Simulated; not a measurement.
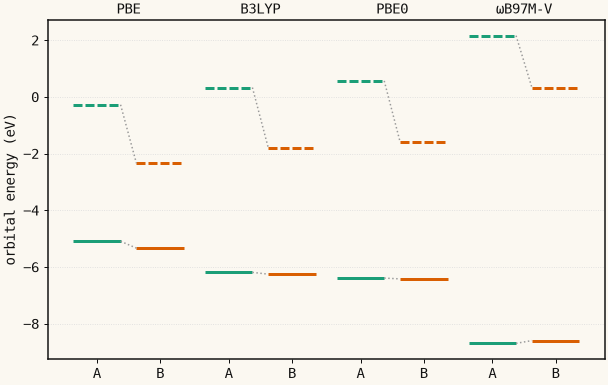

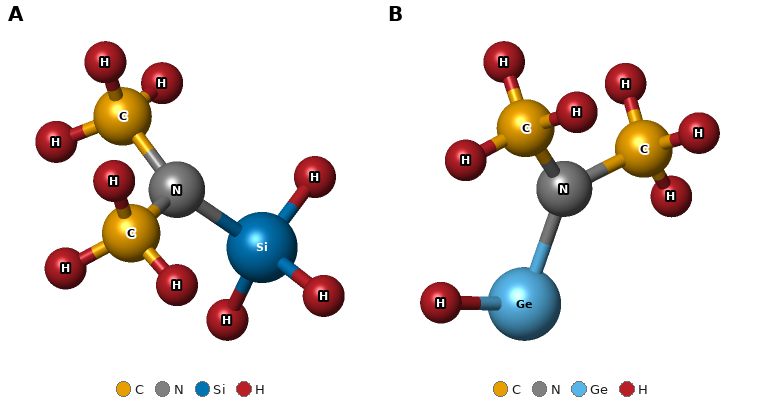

One change: A, C₂H₉NSi (SMILES CN(C)[SiH3]), becomes B, C₂H₇GeN (SMILES C[N](C)[GeH]). SiH₃ on N is replaced by GeH. HOMO (solid) and LUMO (dashed) computed in def2-TZVPP at PBE0-D4/def2-TZVP geometries, both minima by their frequencies, gas phase. Empty levels above zero depend strongly on the basis.

What does the change do to HOMO and LUMO?

PBE: the HOMO falls by 0.24 eV, the LUMO falls by 2.06 eV, and the separation goes from 4.82 to 2.99 eV. B3LYP: the HOMO falls by 0.06 eV, the LUMO falls by 2.12 eV, and the separation goes from 6.52 to 4.46 eV. PBE0: the HOMO falls by 0.03 eV, the LUMO falls by 2.15 eV, and the separation goes from 6.96 to 4.84 eV. ωB97M-V: the HOMO rises by 0.10 eV, the LUMO falls by 1.83 eV, and the separation goes from 10.85 to 8.93 eV.

Do the functionals agree on the effect?

Not on every direction; the HOMO shift lies between −0.24 and 0.10 eV and the LUMO shift between −2.15 and −1.83 eV, while the separations themselves differ by up to 6.0 eV between functionals.
